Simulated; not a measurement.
# interstitial Au in Si: molecular dynamics

The plan is to see whether the interstitial stays in its void or moves on. The start is relaxed first. Runs: 300 steps of 2 fs under a Langevin thermostat at 600 K; 300 steps of 2 fs under a Langevin thermostat at 840 K. The host cell (diamond) has 16 atoms; the extra atom is the last.

Program: an electronic-structure code. Level of theory: DFT PBE, plane waves, PAW, scalar-relativistic, collinear spin. These are calculated values, not measurements.

## (1) Starting point

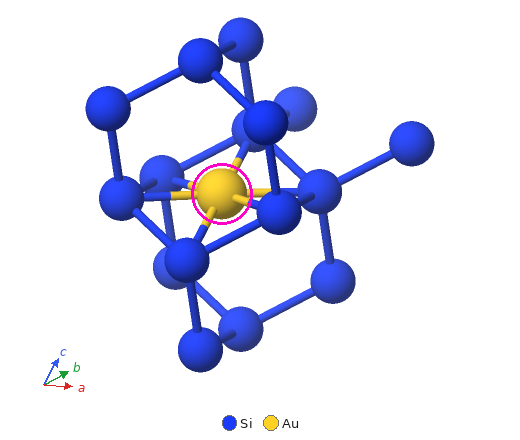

Start, viewed from a free direction; silicon blue, gold amber. Each atom of the cell is drawn once, at one copy chosen for all pictures, so bonds across the cell's faces may be missing. Ringed: Au17.

Structure file:

```cif
data_structure
_symmetry_space_group_name_H-M 'P 1'
_symmetry_Int_Tables_number 1
_cell_length_a 7.6792
_cell_length_b 7.6792
_cell_length_c 7.6792
_cell_angle_alpha 60.000
_cell_angle_beta 60.000
_cell_angle_gamma 60.000
_cell_volume 320.21
loop_
_atom_site_label
_atom_site_type_symbol
_atom_site_fract_x
_atom_site_fract_y
_atom_site_fract_z
_atom_site_occupancy
Si1 Si 0.00000 0.00000 0.00000 1
Si2 Si 0.12500 0.12500 0.12500 1
Si3 Si 0.00000 0.00000 0.50000 1
Si4 Si 0.12500 0.12500 0.62500 1
Si5 Si 0.00000 0.50000 0.00000 1
Si6 Si 0.12500 0.62500 0.12500 1
Si7 Si 0.00000 0.50000 0.50000 1
Si8 Si 0.12500 0.62500 0.62500 1
Si9 Si 0.50000 0.00000 0.00000 1
Si10 Si 0.62500 0.12500 0.12500 1
Si11 Si 0.50000 0.00000 0.50000 1
Si12 Si 0.62500 0.12500 0.62500 1
Si13 Si 0.50000 0.50000 0.00000 1
Si14 Si 0.62500 0.62500 0.12500 1
Si15 Si 0.50000 0.50000 0.50000 1
Si16 Si 0.62500 0.62500 0.62500 1
Au1 Au 0.80837 0.82178 0.56188 1
```

## (2) Preparing the start

Contents of input.yaml:

```yaml
accuracy: low
crystal:
  lattice:
    - [0.0, 5.43, 5.43]
    - [5.43, 0.0, 5.43]
    - [5.43, 5.43, 0.0]
  atoms:
    - { symbol: Si, position: [0.0, 0.0, 0.0] }
    - { symbol: Si, position: [0.125, 0.125, 0.125] }
    - { symbol: Si, position: [0.0, 0.0, 0.5] }
    - { symbol: Si, position: [0.125, 0.125, 0.625] }
    - { symbol: Si, position: [0.0, 0.5, 0.0] }
    - { symbol: Si, position: [0.125, 0.625, 0.125] }
    - { symbol: Si, position: [0.0, 0.5, 0.5] }
    - { symbol: Si, position: [0.125, 0.625, 0.625] }
    - { symbol: Si, position: [0.5, 0.0, 0.0] }
    - { symbol: Si, position: [0.625, 0.125, 0.125] }
    - { symbol: Si, position: [0.5, 0.0, 0.5] }
    - { symbol: Si, position: [0.625, 0.125, 0.625] }
    - { symbol: Si, position: [0.5, 0.5, 0.0] }
    - { symbol: Si, position: [0.625, 0.625, 0.125] }
    - { symbol: Si, position: [0.5, 0.5, 0.5] }
    - { symbol: Si, position: [0.625, 0.625, 0.625] }
    - { symbol: Au, position: [0.8083724, 0.8217819, 0.5618825], spin: 1.0 }
magnetization:
  spin_polarized: true
basis:
  ecutwfc: 420.0
kpoints:
  mp_grid: { grid: [2, 2, 2] }
hamiltonian:
  xc: pbe
  pseudopotentials: { kind: paw, paw: { folder: soft_1 } }
scf:
  occupations: { method: fermi_dirac, width: 0.02 }
  lower_state_search: "off"
relax:
  f_tol: 0.08
  max_steps: 25
  adjacent_minimum: "off"
```

The run is started by

```console
$ dft run input.yaml --threads 2 --pin off --max-ram 5120MiB --backend cpu --events-out ev --progress --plain --runs-dir out
```

What it wrote (excerpt; [...] marks lines left out):

```text
Warning: RAYON_NUM_THREADS=2 ignored (pool sized by the plan → 2); use --threads N
[...]
Pseudopotentials: kind: paw
Pseudopotential: Si, paw, valence charge 4, recommended cutoff 420 eV (normal), <dir>
Pseudopotential: Au, paw, valence charge 19, recommended cutoff 420 eV (normal), <dir>
Functional definition: PBE
[...]
Crystal: 17 atoms, lattice volume = 320.206 Å³
Basis set: ecut = 420 eV, 6231 PW (Γ), exchange–correlation on 108×108×108 points (8 copies of the dense FFT grid, shifted against one another)
Bands: 59, of which v1, the nominal top of the filled ones, is band 42 counted from 1 (41 counted from 0)
Symmetry: 1 space group operations
Space group: P1 (ITA 1), of the structure as read, at distance tolerance 6.8e-5 Å
Magnetic group: BNS 1.1 (UNI 1), of the structure as read, at distance tolerance 6.8e-5 Å
k-points: 8
[...]
WARN: the starting moments were not kept: the SCF closed with an absolute magnetisation of 1.2e-2 μB, where they sum to 1 μB in size (1 site). That is at most 0.1 of that sum. Measured as dr2_m measures the in/out step, that magnetisation stands 2.5e-6 eV from none, at or under the [...]
relax step   1: F+E_penalty+E_count = -23317.88561844 eV  Δ(F+E_penalty+E_count) = +0.000e0 eV  max|allowed force component| = 4.823e0 eV/Å  Δτ_max = 0.0000 Å  (12 SCF iters, dr2 threshold 1.00e-4 eV, accepted)
[...]
Starting moments: Σ|m| = 1 μB on 1 of 17 sites; this step starts from the density that it was given
[...]
spin=Collinear: Kerker preconditioning applied to the charge; magnetization (m = ρ↑ − ρ↓) channel mixes plain (no charge-response kernel on spin).
[...]
SCF iter   3: F=—  HF=-23319.937694 eV  |F-HF|=—  |Δ(HF+E_count)|=   5.12e-2  Δρ=3.71e-4 (↑3.71e-4 ↓3.71e-4)  dr2=2.68e-3  dr2_m=4.14e-7  M=0.003 μB ∫|m|=0.004 μB  β_m=0.68  ethr=3.01e-4  ⟨swp⟩=2.9  Hψ=1372  notcnv=0  defer=123
```

## (3) More of the same log: start relaxed

The log, continued:

```text
SCF iter   4: F=—  HF=-23319.937821 eV  |F-HF|=—  |Δ(HF+E_count)|=   1.27e-4  Δρ=1.76e-4 (↑1.75e-4 ↓1.76e-4)  dr2=8.93e-4  dr2_m=1.34e-7  M=0.002 μB ∫|m|=0.003 μB  β_m=0.84  ethr=3.23e-6  ⟨swp⟩=2.1  Hψ=1408  notcnv=0  defer=148
SCF iter   5: F=—  HF=-23319.937792 eV  |F-HF|=—  |Δ(HF+E_count)|=   2.89e-5  Δρ=6.44e-5 (↑6.42e-5 ↓6.44e-5)  dr2=1.50e-4  dr2_m=4.77e-9  M=0.002 μB ∫|m|=0.002 μB  β_m=0.91  ethr=1.08e-6  ⟨swp⟩=2.0  Hψ=1276  notcnv=0  defer=148
SCF iter   6: F=-23319.937768 eV  HF=-23319.937778 eV  |F-HF|=9.39e-6  |Δ(HF+E_count)|=   1.41e-5  Δρ=2.33e-5 (↑2.32e-5 ↓2.33e-5)  dr2=1.93e-5  dr2_m=2.47e-9  M=0.001 μB ∫|m|=0.001 μB  ethr=1.20e-7  ⟨swp⟩=2.4  Hψ=2970  notcnv=0
the starting moments were not kept: the SCF closed with an absolute magnetisation of 1.3e-3 μB, where they sum to 1 μB in size (1 site). That is at most 0.1 of that sum. Measured as dr2_m measures the in/out step, that magnetisation stands 2.2e-8 eV from none, at or under the dr2_threshold of 1.0e-4 eV: it is no larger than a step whose dr2_m would equal this threshold.
SCF 2 converged in 6 iterations: F = -23319.937768 eV  dr2 = 1.93e-5
relax step   2: F+E_penalty+E_count = -23319.93776826 eV  Δ(F+E_penalty+E_count) = -2.052e0 eV  max|allowed force component| = 1.155e0 eV/Å  Δτ_max = 0.1949 Å  (6 SCF iters, dr2 threshold 1.00e-4 eV, accepted)
SCF iter   1: F=—  HF=-23320.193155 eV  |F-HF|=—  |Δ(HF+E_count)|=         —  Δρ=3.66e-3 (↑3.66e-3 ↓3.65e-3)  dr2=1.26e-1  dr2_m=2.17e-4  M=0.001 μB ∫|m|=0.004 μB  β_m=0.30  ethr=2.09e-3  ⟨swp⟩=5.1  Hψ=3046  notcnv=0  defer=37
preconditioner: auto → Kerker (q_TF=auto, 2.179 Å⁻¹)  [metal: Δε(μ)=0.000 eV  Ē_g=8.188 eV  σ=0.020 eV  W_gap=0.00  n_scr=58 (ndim 8)  ℏωp=18.0 eV  f_vac=0.000  D(μ)=6.36/eV (n_scr^D=26)]
spin=Collinear: Kerker preconditioning applied to the charge; magnetization (m = ρ↑ − ρ↓) channel mixes plain (no charge-response kernel on spin).
SCF iter   2: F=—  HF=-23320.183012 eV  |F-HF|=—  |Δ(HF+E_count)|=   1.01e-2  Δρ=2.78e-3 (↑2.78e-3 ↓2.77e-3)  dr2=7.27e-2  dr2_m=1.13e-4  M=0.001 μB ∫|m|=0.003 μB  β_m=0.65  ethr=1.52e-4  ⟨swp⟩=1.8  Hψ=1107  notcnv=0  defer=152
SCF iter   3: F=—  HF=-23320.170547 eV  |F-HF|=—  |Δ(HF+E_count)|=   1.25e-2  Δρ=2.07e-4 (↑2.07e-4 ↓2.06e-4)  dr2=5.62e-4  dr2_m=4.29e-7  M=0.001 μB ∫|m|=0.001 μB  β_m=0.63  ethr=8.75e-5  ⟨swp⟩=2.5  Hψ=1286  notcnv=0  defer=152
SCF iter   4: F=—  HF=-23320.170583 eV  |F-HF|=—  |Δ(HF+E_count)|=   3.57e-5  Δρ=9.77e-5 (↑9.77e-5 ↓9.76e-5)  dr2=1.39e-4  dr2_m=2.00e-7  M=0.001 μB ∫|m|=0.001 μB  β_m=0.81  ethr=6.78e-7  ⟨swp⟩=2.0  Hψ=1368  notcnv=0  defer=154
SCF iter   5: F=-23320.170621 eV  HF=-23320.170622 eV  |F-HF|=8.42e-7  |Δ(HF+E_count)|=   3.91e-5  Δρ=2.76e-5 (↑2.76e-5 ↓2.76e-5)  dr2=1.64e-5  dr2_m=8.87e-10  M=0.000 μB ∫|m|=0.000 μB  ethr=1.01e-7  ⟨swp⟩=2.3  Hψ=2896  notcnv=0
the starting moments were not kept: the SCF closed with an absolute magnetisation of 4.7e-4 μB, where they sum to 1 μB in size (1 site). That is at most 0.1 of that sum. Measured as dr2_m measures the in/out step, that magnetisation stands 2.8e-9 eV from none, at or under the dr2_threshold of 8.3e-5 eV: it is no larger than a step whose dr2_m would equal this threshold.
SCF 3 converged in 5 iterations: F = -23320.170621 eV  dr2 = 1.64e-5
relax step   3: F+E_penalty+E_count = -23320.17062103 eV  Δ(F+E_penalty+E_count) = -2.329e-1 eV  max|allowed force component| = 1.696e-1 eV/Å  Δτ_max = 0.1171 Å  (5 SCF iters, dr2 threshold 8.34e-5 eV, accepted)
SCF iter   1: F=—  HF=-23320.187923 eV  |F-HF|=—  |Δ(HF+E_count)|=         —  Δρ=1.89e-3 (↑1.89e-3 ↓1.70e-3)  dr2=3.08e-2  dr2_m=1.04e-3  M=0.000 μB ∫|m|=0.007 μB  β_m=0.30  ethr=2.93e-4  ⟨swp⟩=4.9  Hψ=2560  notcnv=0  defer=159
preconditioner: auto → Resta (q_TF=auto, 2.179 Å⁻¹)  ε∞=5.8  [insulator: Δε(μ)=0.142 eV  Ē_g=8.166 eV  σ=0.020 eV  W_gap=0.50  n_scr=58 (ndim 8)  ℏωp=18.0 eV  f_vac=0.000  D(μ)=6.43/eV (n_scr^D=26)  ε∞_Penn≈5.8]
spin=Collinear: Resta preconditioning applied to the charge; magnetization (m = ρ↑ − ρ↓) channel mixes plain (no charge-response kernel on spin).
SCF iter   2: F=—  HF=-23320.185063 eV  |F-HF|=—  |Δ(HF+E_count)|=   2.86e-3  Δρ=1.38e-3 (↑1.38e-3 ↓1.27e-3)  dr2=1.55e-2  dr2_m=5.43e-4  M=0.000 μB ∫|m|=0.005 μB  β_m=0.65  ethr=3.71e-5  ⟨swp⟩=1.8  Hψ=1117  notcnv=0  defer=150
SCF iter   3: F=—  HF=-23320.182774 eV  |F-HF|=—  |Δ(HF+E_count)|=   2.29e-3  Δρ=1.29e-4 (↑1.16e-4 ↓1.29e-4)  dr2=1.98e-4  dr2_m=1.43e-6  M=0.000 μB ∫|m|=0.001 μB  β_m=0.75  ethr=1.87e-5  ⟨swp⟩=2.2  Hψ=1320  notcnv=0  defer=150
SCF iter   4: F=—  HF=-23320.182776 eV  |F-HF|=—  |Δ(HF+E_count)|=   2.69e-6  Δρ=4.90e-5 (↑4.86e-5 ↓4.90e-5)  dr2=3.81e-5  dr2_m=2.64e-8  M=0.000 μB ∫|m|=0.000 μB  β_m=0.69  ethr=2.39e-7  ⟨swp⟩=2.0  Hψ=1442  notcnv=0  defer=150
SCF iter   5: F=—  HF=-23320.182727 eV  |F-HF|=—  |Δ(HF+E_count)|=   4.91e-5  Δρ=1.49e-5 (↑1.41e-5 ↓1.49e-5)  dr2=2.65e-6  dr2_m=1.81e-8  M=0.000 μB ∫|m|=0.000 μB  β_m=0.78  ethr=4.59e-8  ⟨swp⟩=2.0  Hψ=1436  notcnv=0  defer=150
SCF iter   6: F=—  HF=-23320.182729 eV  |F-HF|=—  |Δ(HF+E_count)|=   1.29e-6  Δρ=4.51e-6 (↑4.51e-6 ↓4.39e-6)  dr2=2.44e-7  dr2_m=2.24e-9  M=0.000 μB ∫|m|=0.000 μB  β_m=0.89  ethr=3.19e-9  ⟨swp⟩=2.0  Hψ=1203  notcnv=0  defer=150
SCF iter   7: F=-23320.182729 eV  HF=-23320.182729 eV  |F-HF|=1.08e-8  |Δ(HF+E_count)|=   2.42e-7  Δρ=8.20e-7 (↑8.06e-7 ↓8.20e-7)  dr2=1.13e-8  dr2_m=2.82e-11  M=0.000 μB ∫|m|=0.000 μB  ethr=1.20e-10  ⟨swp⟩=4.0  Hψ=2803  notcnv=0
the starting moments were not kept: the SCF closed with an absolute magnetisation of 9.7e-5 μB, where they sum to 1 μB in size (1 site). That is at most 0.1 of that sum. Measured as dr2_m measures the in/out step, that magnetisation stands 1.1e-10 eV from none, at or under the dr2_threshold of 1.0e-7 eV: it is no larger than a step whose dr2_m would equal this threshold.
SCF 4 converged in 7 iterations: F = -23320.182729 eV  dr2 = 1.13e-8
relax step   4: F+E_penalty+E_count = -23320.18272880 eV  Δ(F+E_penalty+E_count) = -1.211e-2 eV  max|allowed force component| = 5.261e-2 eV/Å  Δτ_max = 0.0671 Å  (7 SCF iters, accepted)
SCF converged after 7 iterations
Magnetization: 0.0001 μB (41.5000 up, 41.5000 down)
Absolute magnetization: 0.0001 μB (∫|ρ↑−ρ↓|, with the PAW one-centre terms)
Spin contamination: 0.0000 ħ² per cell (⟨S²⟩ above its minimum at these occupations)
Per-site moments (μB) at R_I (Å): [(3.5331058855958993e-7, 0.9611850266241575), (1.331706113381671e-6, 0.961644871033522), (1.0243449628588625e-6, 0.944438727759242), (4.812839098449404e-7, 0.944438727759242), (1.3856696928319849e-6, 0.9616753185992616), (1.3254211228371307e-6, 0.9616482800535319), (9.905404756343316e-7, 0.9445219026678378), (1.058061983095487e-6, 0.9445014791180447), (1.4251152589436167e-6, 0.961590875497018), (1.3454707676395772e-6, 0.9616490544863836), (1.0194096061769956e-6, 0.9444403004110743), (1.0761762362319504e-6, 0.9444327407090884), (1.369710975987702e-6, 0.9616736280484364), (3.0266653371917356e-7, 0.9611854405618627), (4.890290148616936e-7, 0.9444327407090884), (1.0583736034943271e-6, 0.944504476548909), (-6.745870873372271e-7, 1.0084973440244247)]
Free energy (F): -23320.182729 eV
Harris-Foulkes:  -23320.182729 eV  (|F-HF|=1.08e-8)
Internal energy: -23320.175296 eV  (E = F + TS)
E sigma→0 (E₀):  -23320.179012 eV
Entropy (-TS):   -0.007433 eV (-0.437 meV/atom)
Fermi energy:    8.153703 eV
--- Per-component energies (eV) ---
  E_band       = -329.474445
  E_kinetic    = 1244.103973
  E_local      = -4542.233202  (includes V_loc(G=0)·N_el)
  E_nonlocal   = 459.961899
  E_hartree    = 1981.430372
  E_xc         = -1124.286432
  E_vxc        = -1033.297470  (∫ρ·V_xc dr)
  E_paw        = -17916.398145  (= ΣΔE_a)
  E_vpaw       = -420.875589  (= ΣTr[D̂ρ^β])
  E_aug_tail   = 0.002292  (compensation charges beyond the density's cutoff)
  E_ewald      = -3422.756053
  E_smearing   = -0.007433  (= −TS)
  E_closure    = -0.000000  (closes the sum)
  Σ components = -23320.182729   (vs F -23320.182729, Δ=0.00e0)
--- Forces (eV/Å), atoms counted from 1 ---
  atom   1  Si    -0.05198185    -0.05230745     0.05228261
  atom   2  Si     0.01436359     0.01418633    -0.01887099
  atom   3  Si     0.01590281     0.01317877     0.01489930
  atom   4  Si     0.01086617     0.01050153    -0.01052754
  atom   5  Si    -0.01457570    -0.01882787     0.01453274
  atom   6  Si     0.01855973     0.01410560    -0.01412221
  atom   7  Si    -0.01641931     0.01492938    -0.01490863
  atom   8  Si    -0.01392003     0.01596142     0.01559356
  atom   9  Si    -0.01824068    -0.01412162     0.01413114
  atom  10  Si     0.01438950     0.01890267    -0.01421584
  atom  11  Si     0.01588861    -0.01492485    -0.01314621
  atom  12  Si     0.01482015    -0.01487387     0.01498520
  atom  13  Si    -0.01456595    -0.01450005     0.01880331
  atom  14  Si     0.05204629     0.05260703    -0.05258638
  atom  15  Si    -0.01074467    -0.01054337     0.01057270
  atom  16  Si    -0.01400406    -0.01556847    -0.01601135
  atom  17  Au    -0.00238059     0.00124636    -0.00135916
  max |Σ_I F_I| component: 5.22e-5 eV/Å
--- Relaxed structure (4 steps of the walk, 4 accepted, 0 SCFs on fresh bases) ---
  F+E_penalty+E_count = -23320.18272880 eV   max|allowed force component| = 5.261e-2 eV/Å
  atoms:
    - { symbol: Si, position: [-0.018245862592820593, -0.017488641819805757, 0.0540074589422305] }
    - { symbol: Si, position: [0.1266897464676574, 0.1274392171087897, 0.1368004862063163] }
    - { symbol: Si, position: [0.012548027783992253, 0.013175449631737366, 0.5080585942280613] }
    - { symbol: Si, position: [0.10562648425282029, 0.10640022788181314, 0.6823748230326385] }
    - { symbol: Si, position: [0.01539199629368218, 0.4986366858662816, -0.011850670057654694] }
    - { symbol: Si, position: [0.12665260052106264, 0.6098517981611185, 0.136868001338025] }
    - { symbol: Si, position: [0.012410819726241834, 0.46706722868251294, 0.5081314716073758] }
    - { symbol: Si, position: [0.15821197858992936, 0.6127873914965534, 0.6168772802215468] }
    - { symbol: Si, position: [0.49786797534954275, 0.016252906344170648, -0.011966718267450216] }
    - { symbol: Si, position: [0.6090983771455701, 0.1274410493044976, 0.13679394275064116] }
    - { symbol: Si, position: [0.4662457234993963, 0.013174233536822871, 0.5080537000859698] }
    - { symbol: Si, position: [0.6120630172176398, 0.15909646780247716, 0.6167959505358742] }
    - { symbol: Si, position: [0.4978463291048277, 0.498639037638491, -0.0118559862315325] }
    - { symbol: Si, position: [0.642744799957635, 0.6435920821011185, 0.07094011335398132] }
    - { symbol: Si, position: [0.5188595773102749, 0.519730111401087, 0.44257290913327363] }
    - { symbol: Si, position: [0.6121471223946143, 0.6127927203313214, 0.6168724599106887] }
    - { symbol: Au, position: [0.8122136869779343, 0.8131939345310139, 0.5624086832100151] }
```

It took 37 s on 2 threads of Arm Neoverse V1, shared host; peak memory 0.72 GiB.

Relaxation path:

| step | energy from step 1 (eV/cell) | largest force component (eV/Å) |
| --- | --- | --- |
| 1 | 0.0000 | 4.8226 |
| 2 | -2.0521 | 1.1553 |
| 3 | -2.2850 | 0.1696 |
| 4 | -2.2971 | 0.0526 |

Step 1 is the start.

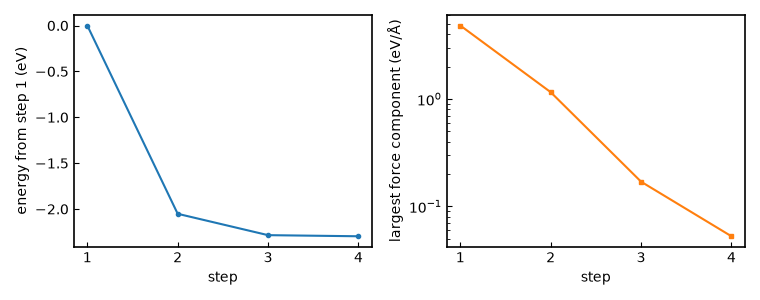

Energy and largest force along the relaxation.

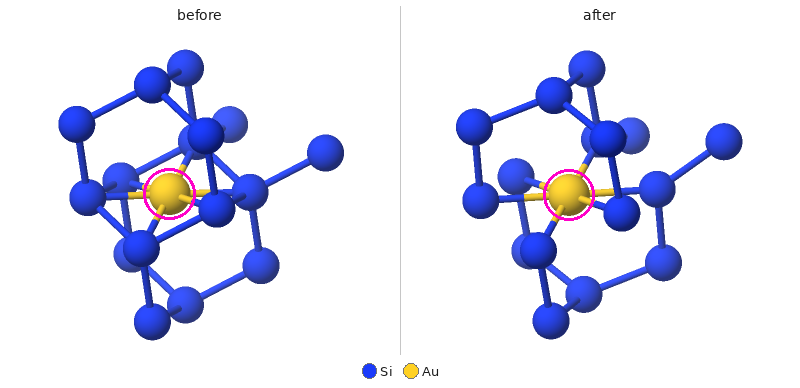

The structure before (left) and after (right), drawn at the same scale. Each atom of the cell is drawn once, at one copy chosen for all pictures, so bonds across the cell's faces may be missing.

The largest move, 0.36 Å, is shared by several atoms, Si15 among them.

## (4) Run 1

300 steps of 2 fs under a Langevin thermostat at 600 K, from the relaxed start.

Contents of input.yaml:

```yaml
accuracy: low
crystal:
  lattice:
    - [0.0, 5.43, 5.43]
    - [5.43, 0.0, 5.43]
    - [5.43, 5.43, 0.0]
  atoms:
    - { symbol: Si, position: [-0.01824586, -0.01748864, 0.05400746] }
    - { symbol: Si, position: [0.12668975, 0.12743922, 0.13680049] }
    - { symbol: Si, position: [0.01254803, 0.01317545, 0.50805859] }
    - { symbol: Si, position: [0.10562648, 0.10640023, 0.68237482] }
    - { symbol: Si, position: [0.015392, 0.49863669, -0.01185067] }
    - { symbol: Si, position: [0.1266526, 0.6098518, 0.136868] }
    - { symbol: Si, position: [0.01241082, 0.46706723, 0.50813147] }
    - { symbol: Si, position: [0.15821198, 0.61278739, 0.61687728] }
    - { symbol: Si, position: [0.49786798, 0.01625291, -0.01196672] }
    - { symbol: Si, position: [0.60909838, 0.12744105, 0.13679394] }
    - { symbol: Si, position: [0.46624572, 0.01317423, 0.5080537] }
    - { symbol: Si, position: [0.61206302, 0.15909647, 0.61679595] }
    - { symbol: Si, position: [0.49784633, 0.49863904, -0.01185599] }
    - { symbol: Si, position: [0.6427448, 0.64359208, 0.07094011] }
    - { symbol: Si, position: [0.51885958, 0.51973011, 0.44257291] }
    - { symbol: Si, position: [0.61214712, 0.61279272, 0.61687246] }
    - { symbol: Au, position: [0.81221369, 0.81319393, 0.56240868] }
magnetization:
  spin_polarized: true
basis:
  ecutwfc: 420.0
kpoints:
  mp_grid: { grid: [2, 2, 2] }
hamiltonian:
  xc: pbe
  pseudopotentials: { kind: paw, paw: { folder: soft_1 } }
scf:
  occupations: { method: fermi_dirac, width: 0.02 }
  lower_state_search: "off"
md:
  timestep: 2
  n_steps: 300
  ensemble: nvt_langevin
  temperature: 600.0
  initial_velocities: maxwell_boltzmann
  seed: 877837
  friction: 0.02
```

The run is started by

```console
$ dft run input.yaml --threads 2 --pin off --max-ram 5120MiB --backend cpu --events-out ev --progress --plain --runs-dir out
```

What it wrote (excerpt; [...] marks lines left out):

```text
Warning: md: disabling space-group detection — thermal motion breaks the input geometry's symmetry, so no spatial operation reduces the k-mesh or symmetrises the density; time reversal is kept, so that k and −k are solved as one point where they differ and the mesh holds both, and exact [...]
Warning: RAYON_NUM_THREADS=2 ignored (pool sized by the plan → 2); use --threads N
[...]
[... 4 set-up lines as earlier in the session ...]
[...]
spin=Collinear: Kerker preconditioning applied to the charge; magnetization (m = ρ↑ − ρ↓) channel mixes plain (no charge-response kernel on spin).
[...]
spin=Collinear: Resta preconditioning applied to the charge; magnetization (m = ρ↑ − ρ↓) channel mixes plain (no charge-response kernel on spin).
[...]
md step     0: t =     0.00 fs  T =   564.7 K  F+E_penalty+E_count = -23320.18272879 eV  E_kin = 1.240896 eV  (12 SCF iters)
[...]
md step     4: t =     8.00 fs  T =   551.5 K  F+E_penalty+E_count = -23319.86174852 eV  E_kin = 1.211977 eV  (6 SCF iters)
md step     5: t =    10.00 fs  T =   504.3 K  F+E_penalty+E_count = -23319.70048969 eV  E_kin = 1.108109 eV  (6 SCF iters)
```

## (5) The log goes on: dynamics from the start

The log, continued (excerpt; [...] marks lines left out):

```text
md step     6: t =    12.00 fs  T =   412.0 K  F+E_penalty+E_count = -23319.54638504 eV  E_kin = 0.905404 eV  (6 SCF iters)
[...]
md step    24: t =    48.00 fs  T =   348.6 K  F+E_penalty+E_count = -23319.03407686 eV  E_kin = 0.766098 eV  (6 SCF iters)
[...]
md step    42: t =    84.00 fs  T =   493.5 K  F+E_penalty+E_count = -23318.90653168 eV  E_kin = 1.084489 eV  (7 SCF iters)
[...]
  atom   3  Si     0.09610683     0.40714907    -1.02135135
  atom   4  Si     0.59189006    -0.08390110     0.08778599
  atom   5  Si     0.00539502     0.31153181    -0.26503525
  atom   6  Si    -1.77065343    -0.45957887    -0.06058223
  atom   7  Si    -0.38449727    -0.19796634    -1.12147076
  atom   8  Si     1.81555075    -0.27511219     0.41622008
[...]
--- MD trajectory: 300 steps, t = 0.0 → 600.0 fs ---
  final state: T = 635.4 K   F+E_penalty+E_count = -23318.74195006 eV   E_kin = 1.396191 eV
```

It took 21 min on 2 threads of Arm Neoverse V1, shared host; peak memory 0.69 GiB.

[end of part 1 of 3]
